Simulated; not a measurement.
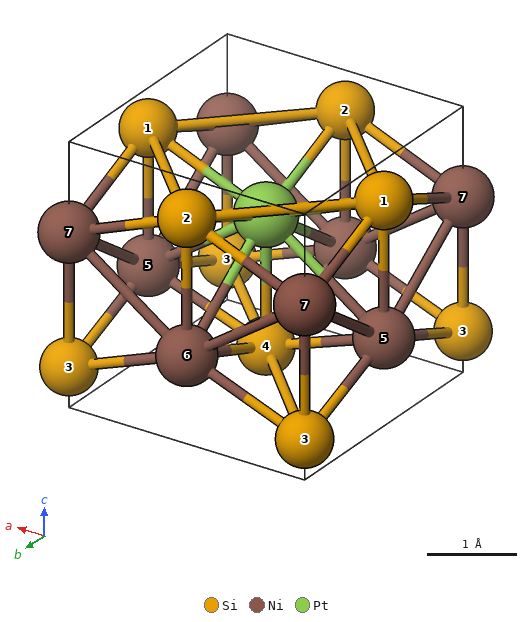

Fig. 1: The structure as given in the input (ball-and-stick view of the cell of the calculation, seen at an oblique angle; atoms are numbered from 1 in the order of the input). An atom can appear more than once, as a periodic image. Near neighbours in the periodic cell (some may lie outside the picture): Si has 4 Ni at 1.63 to 1.74 Å, 2 Pt at 1.66 to 1.72 Å and 8 Si at 1.90 to 2.27 Å; Si has 6 Ni at 1.67 to 1.71 Å and 8 Si at 1.90 to 2.27 Å; Ni has 2 Ni at 1.95 Å, 2 Pt at 1.94 Å and 6 Si at 1.63 to 1.74 Å; Ni has 4 Ni at 1.95 Å and 6 Si at 1.67 to 1.72 Å; Pt has 4 Ni at 1.94 Å and 6 Si at 1.66 to 1.72 Å.

Single-point calculation of Ni$_{3}$PtSi$_{4}$

System: Ni$_{3}$PtSi$_{4}$ (P4mm, 8 atoms in the cell).
Method: DFT, r2SCAN, plane waves, PAW, no spin polarisation.

The structure was made by a generator, so it may or may not be a known phase. Some settings of this run were made unusual or wrong on purpose. Figures and captions count atoms from 1; the log counts them from 0 in places.

### The input
```yaml
crystal:
  lattice:
    - [3.20312502, 0.0, 0.0]
    - [0.0, 3.20312502, 0.0]
    - [0.0, 0.0, 3.37321312]
  atoms:
    - { symbol: Si, position: [0.0, 0.5, 0.8486540942] }
    - { symbol: Si, position: [0.5, 0.0, 0.8486540942] }
    - { symbol: Si, position: [0.0, 0.0, 0.1539340094] }
    - { symbol: Si, position: [0.5, 0.5, 0.1655734129] }
    - { symbol: Ni, position: [0.0, 0.5, 0.3321329866] }
    - { symbol: Ni, position: [0.5, 0.0, 0.3321329866] }
    - { symbol: Ni, position: [0.0, 0.0, 0.6597553729] }
    - { symbol: Pt, position: [0.5, 0.5, 0.6591630432] }
basis:
  ecutwfc: 500
kpoints:
  mp_grid: { grid: [8, 8, 8] }
hamiltonian:
  xc: r2scan
scf:
  occupations: { method: gaussian, width: 0.1 }
  max_iter: 100
output:
  forces: true
  eigenvalues: true
  stress: true
```

Run as:
```bash
dft run input.yaml --threads 4 --pin off --max-ram 8192MiB --backend cpu --events-out ev --progress --plain --runs-dir out
```

### Output
```
Engine: dft, x86_64-unknown-linux-gnu
Pseudopotentials: kind: paw
Pseudopotential: Si, paw, valence charge 4, recommended cutoff 500 eV (meta_gga), Si.paw
Pseudopotential: Ni, paw, valence charge 18, recommended cutoff 500 eV (meta_gga), Ni.paw
Pseudopotential: Pt, paw, valence charge 18, recommended cutoff 500 eV (meta_gga), Pt.paw
Functional definition: r2SCAN
  parameter k0 = 0.174
  parameter k1 = 0.065
  parameter a1 = 4.9479
  exchange = r2scan_x(k0 = k0, k1 = k1, a1 = a1)
  correlation = r2scan_c
Crystal: 8 atoms, lattice volume = 34.609 Å³
Basis set: ecut = 500 eV, 873 PW (Γ), exchange–correlation on 96×96×100 points (64 copies of the dense FFT grid, shifted against one another)
Bands: 53, of which v1, the nominal top of the filled ones, is band 44 counted from 1 (43 counted from 0)
Symmetry: 8 space group operations
Space group: P4mm (ITA 99), of the structure as read, at distance tolerance 3.3e-5 Å
k-points: 75 of 512 (time reversal used)
Non-local potential: Si, projectors of the file, l = 0: 2, l = 1: 2, l = 2: 2
Non-local potential: Ni, projectors of the file, l = 0: 3, l = 1: 2, l = 2: 3, l = 3: 1
Non-local potential: Pt, projectors of the file, l = 0: 3, l = 1: 2, l = 2: 2, l = 3: 1
PAW form: soft (Blöchl's): semilocal exchange-correlation on the pseudo side does not see the compensation charge
PAW frozen core: Si, regenerated for the run's functional (the file was generated under x = pbe(κ = 0.804, μ = 0.2195149727645171), c = pbe(β = 0.06672455060314922))
PAW frozen core: Ni, regenerated for the run's functional (the file was generated under x = pbe(κ = 0.804, μ = 0.2195149727645171), c = pbe(β = 0.06672455060314922))
PAW frozen core: Pt, regenerated for the run's functional (the file was generated under x = pbe(κ = 0.804, μ = 0.2195149727645171), c = pbe(β = 0.06672455060314922))
PAW one-centre angular grid: Si, 302 points (default); XC on 160 Gauss nodes
PAW one-centre angular grid: Ni, 590 points (default); XC on 160 Gauss nodes
PAW one-centre angular grid: Pt, 590 points (default); XC on 160 Gauss nodes
Initial density: superposition of atomic densities (neutral atoms: chi_scale 0, normalization atom), corrected by the library's trained network
Initial wavefunctions: pseudopotential atomic-orbital guess
Functional: x = r2scan, c = r2scan; τ floored in thin density (d = 2e-4 eV/Å³)
SCF iter   1: F=—  HF=-40154.297626 eV  |F-HF|=—  |Δ(HF+E_count)|=         —  Δρ=7.85e0  dr2=1.99e4  dr2_τ=1.11e3  ethr=1.77e-3  ⟨swp⟩=93.0  Hψ=192870  notcnv=48  defer=1691
preconditioner: auto → LDOS  [metal: Δε(μ)=0.043 eV  Ē_g=40.412 eV  σ=0.100 eV  W_gap=0.24  n_scr=18 (ndim 8)  ℏωp=59.2 eV  f_vac=0.337  D(μ)=1.89/eV (n_scr^D=18)  β→1.0]
SCF iter   2: F=—  HF=-36793.174713 eV  |F-HF|=—  |Δ(HF+E_count)|=    3.36e3  Δρ=6.27e0  dr2=1.29e4  dr2_τ=1.00e4  ethr=1.77e-3  ⟨swp⟩=46.0  Hψ=152700  notcnv=961  defer=647
SCF iter   3: F=—  HF=-33140.195794 eV  |F-HF|=—  |Δ(HF+E_count)|=    3.65e3  Δρ=2.98e0  dr2=1.48e3  dr2_τ=1.08e4  ethr=1.77e-3  ⟨swp⟩=34.3  Hψ=86046  notcnv=3  defer=588
SCF iter   4: F=—  HF=-32454.303681 eV  |F-HF|=—  |Δ(HF+E_count)|=    6.86e2  Δρ=7.17e-1  dr2=9.89e1  dr2_τ=1.03e2  ethr=1.77e-3  ⟨swp⟩=25.0  Hψ=44741  notcnv=0  defer=505
SCF iter   5: F=—  HF=-32470.938401 eV  |F-HF|=—  |Δ(HF+E_count)|=    1.66e1  Δρ=5.11e-1  dr2=4.33e1  dr2_τ=3.64e0  ethr=1.77e-3  ⟨swp⟩=21.0  Hψ=33375  notcnv=0  defer=413
SCF iter   6: F=—  HF=-32478.524026 eV  |F-HF|=—  |Δ(HF+E_count)|=    7.59e0  Δρ=4.32e-1  dr2=2.91e1  dr2_τ=3.30e0  ethr=1.77e-3  ⟨swp⟩=19.8  Hψ=30942  notcnv=0  defer=309
SCF iter   7: F=—  HF=-32469.930386 eV  |F-HF|=—  |Δ(HF+E_count)|=    8.59e0  Δρ=1.10e-1  dr2=1.92e0  dr2_τ=4.51e-2  ethr=1.77e-3  ⟨swp⟩=16.6  Hψ=21480  notcnv=0  defer=315
SCF iter   8: F=—  HF=-32469.670959 eV  |F-HF|=—  |Δ(HF+E_count)|=   2.59e-1  Δρ=1.44e-2  dr2=4.01e-2  dr2_τ=2.33e-2  ethr=1.77e-3  ⟨swp⟩=12.0  Hψ=13429  notcnv=0  defer=261
SCF iter   9: F=—  HF=-32469.704500 eV  |F-HF|=—  |Δ(HF+E_count)|=   3.35e-2  Δρ=3.90e-3  dr2=4.47e-3  dr2_τ=1.26e-3  ethr=4.56e-5  ⟨swp⟩=8.7  Hψ=16696  notcnv=0  defer=128
automatic band count: iteration 9 solves 52 bands in place of 53: the levels show a gap, and the empty bands left out lie too high to hold charge; the band table lists the bands solved (type scf.n_extra_bands for more)
SCF iter  10: F=—  HF=-32469.704766 eV  |F-HF|=—  |Δ(HF+E_count)|=   2.67e-4  Δρ=1.33e-3  dr2=5.40e-4  dr2_τ=1.12e-4  ethr=5.08e-6  ⟨swp⟩=6.4  Hψ=11791  notcnv=0  defer=123
SCF iter  11: F=—  HF=-32469.704787 eV  |F-HF|=—  |Δ(HF+E_count)|=   2.11e-5  Δρ=4.19e-4  dr2=3.07e-5  dr2_τ=3.94e-6  ethr=6.13e-7  ⟨swp⟩=6.2  Hψ=11004  notcnv=0  defer=119
SCF iter  12: F=—  HF=-32469.704801 eV  |F-HF|=—  |Δ(HF+E_count)|=   1.34e-5  Δρ=5.71e-5  dr2=5.15e-7  dr2_τ=4.22e-8  ethr=3.49e-8  ⟨swp⟩=7.9  Hψ=14084  notcnv=0  defer=119
SCF iter  13: F=-32469.704803 eV  HF=-32469.704803 eV  |F-HF|=7.16e-8  |Δ(HF+E_count)|=   1.99e-6  Δρ=2.05e-5  dr2=8.80e-8  dr2_τ=2.75e-9  ethr=1.14e-10  ⟨swp⟩=62.3  Hψ=99657  notcnv=0
SCF 1 converged in 13 iterations: F = -32469.704803 eV  dr2 = 8.80e-8
  greatest PAW one-centre occupation: 1.159 electrons in one spin orbital (limit 2), on the Pt atom at site 7 (counted from 0), in its partial waves of l = 1
```

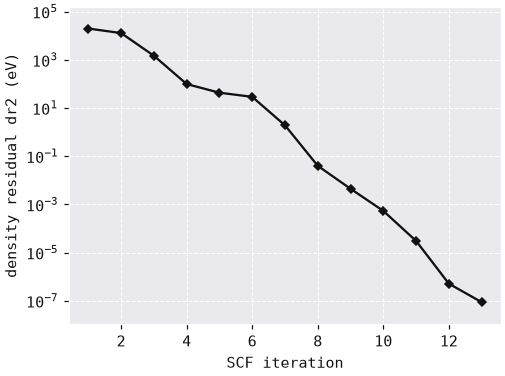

Fig. 2: Convergence of the self-consistent field: density residual dr2 against the SCF iteration. The residual falls at every step.

```
SCF converged after 13 iterations
Free energy (F): -32469.704803 eV
Harris-Foulkes:  -32469.704803 eV  (|F-HF|=7.16e-8)
Internal energy: -32469.702304 eV  (E = F + TS)
E sigma→0 (E₀):  -32469.703553 eV
Entropy (-TS):   -0.002499 eV (-0.312 meV/atom)
Fermi energy:    52.560805 eV
--- Per-component energies (eV) ---
  E_band       = 1249.990582
  E_kinetic    = 2099.981558
  E_local      = -9469.450786  (includes V_loc(G=0)·N_el)
  E_nonlocal   = 2444.356680
  E_hartree    = 4642.444387
  E_xc         = -827.195811
  E_vxc        = -1086.778538  (∫ρ·V_xc dr)
  E_paw        = -16570.985288  (= ΣΔE_a)
  E_vpaw       = -2092.942790  (= ΣTr[D̂ρ^β])
  E_aug_tail   = 0.000850  (compensation charges beyond the density's cutoff)
  E_vtau       = 69.932091  (kinetic-family band-sum trace: ∫τ·v_τ [+ j·A + Jᵃ·Aᵃ] dr)
  E_ewald      = -14787.416462
  E_core_change = -1.437432  (= ΣΔE_core)
  E_smearing   = -0.002499  (= −TS)
  E_closure    = 0.000000  (closes the sum)
  Σ components = -32469.704803   (vs F -32469.704803, Δ=0.00e0)
--- Forces (eV/Å), atoms counted from 1 ---
  atom   1  Si    -0.00000000     0.00000000    12.23206943
  atom   2  Si    -0.00000000     0.00000000    12.23206943
  atom   3  Si     0.00000000     0.00000000    -4.44865360
  atom   4  Si     0.00000000     0.00000000   -14.60650378
  atom   5  Ni     0.00000000     0.00000000     8.55690218
  atom   6  Ni     0.00000000     0.00000000     8.55690218
  atom   7  Ni    -0.00000000     0.00000000   -12.23743571
  atom   8  Pt    -0.00000000     0.00000000   -10.28485784
  max |Σ_I F_I| component: 4.92e-4 eV/Å
--- Stress (GPa, compression-positive) ---
     1863.213629       0.000000       0.000000
        0.000000    1863.213629       0.000000
        0.000000       0.000000    2340.058690
  P = ⅓ Tr σ = 2022.1620 GPa (20221.620 kbar)
--- Band table (eV; the first three rows and the last of 75) ---
  k-point 0: bands = ["-62.3470", "-62.2199", "-61.9880", "-57.4681", "-22.0449", "-22.0323", "-22.0323", "-21.7861", "-21.5138", "-21.5138", "-21.3765", "-20.8022", "-20.8022", "-12.9481", "-12.1728", "-12.1728", "24.6389", "29.4629", "30.1561", "30.8942", "31.3561", "31.3561", "33.7939", "36.6170", "37.6698", "37.6698", "38.9565", "39.3024", "39.3024", "39.5836", "40.8237", "40.8237", "41.8333", "41.8422", "42.8637", "42.8637", "43.9500", "44.5201", "44.8755", "45.0922", "45.3473", "47.6725", "49.9872", "51.5652", "51.5652", "52.0183", "56.8550", "56.8550", "58.7094", "58.7094", "59.2675", "59.8064"]
  k-point 1: bands = ["-62.3460", "-62.2165", "-61.9826", "-57.4593", "-22.0484", "-22.0323", "-22.0323", "-21.7960", "-21.5145", "-21.5145", "-21.3913", "-20.8027", "-20.8027", "-12.9893", "-12.1752", "-12.1752", "24.9124", "29.5790", "30.2666", "30.9937", "31.4134", "31.4134", "33.8387", "36.0036", "37.4715", "37.4715", "38.6544", "39.1700", "39.1700", "39.6229", "41.3752", "41.3752", "41.5909", "41.6185", "42.7619", "42.7619", "43.5296", "43.8723", "44.5212", "45.3427", "47.0880", "47.6444", "50.1469", "51.9612", "51.9612", "52.3837", "55.9045", "55.9045", "59.1357", "59.1357", "59.5284", "59.6144"]
  k-point 2: bands = ["-62.3434", "-62.2082", "-61.9694", "-57.4379", "-22.0562", "-22.0321", "-22.0321", "-21.8200", "-21.5159", "-21.5159", "-21.4274", "-20.8040", "-20.8040", "-13.0881", "-12.1811", "-12.1811", "25.6897", "29.8339", "30.5477", "31.2581", "31.5568", "31.5568", "33.5237", "35.0595", "37.0114", "37.0114", "37.9407", "39.2581", "39.2581", "39.7167", "40.9270", "41.0710", "41.6388", "41.6388", "42.8501", "43.2952", "43.2952", "43.6933", "44.5240", "45.3351", "47.5919", "48.4828", "51.4330", "52.9031", "52.9031", "53.2249", "54.2585", "54.2585", "59.2601", "59.4743", "59.4743", "60.0538"]
  k-point 74: bands = ["-62.2045", "-62.2045", "-62.0170", "-57.3950", "-22.1999", "-22.1999", "-22.1702", "-22.0593", "-21.4276", "-21.0935", "-21.0738", "-21.0738", "-20.9804", "-12.9504", "-12.3199", "-12.3199", "28.8046", "28.8046", "29.2515", "31.1281", "33.2153", "33.7002", "34.7812", "36.6897", "36.6897", "37.1866", "37.1866", "37.3924", "37.9058", "38.6829", "38.6829", "38.8333", "42.4035", "42.5654", "42.5654", "43.5307", "43.5541", "43.7558", "44.0233", "44.0233", "46.8315", "46.8315", "47.4477", "48.6406", "57.2615", "57.5056", "57.5056", "58.8047", "58.8047", "59.1848", "59.3340", "61.4653"]
```

### What the run reported

- outcome: converged
- space group (tolerance 0.01 Å): P4mm (99)
- electrons treated: 88
- free energy: −32469.7048 eV
- Fermi energy: 52.561 eV
- gap on the k-point mesh: none (metallic)
- pressure: 2022.16 GPa
- largest force (length of the vector): 14.607 eV/Å
- hardware: 4 threads of Intel Xeon @ 2.50GHz (Skylake/Cascade Lake), 189 GiB of memory available, shared host
- wall time: 1.9 min (CPU time 7.2 min)
- peak memory: 0.53 GiB

A setting was made wrong on purpose: a lattice far too small (`crystal.lattice`). The atoms are squeezed together and the pressure is enormous. The program still converged, but the numbers can't be taken as results for the intended system.
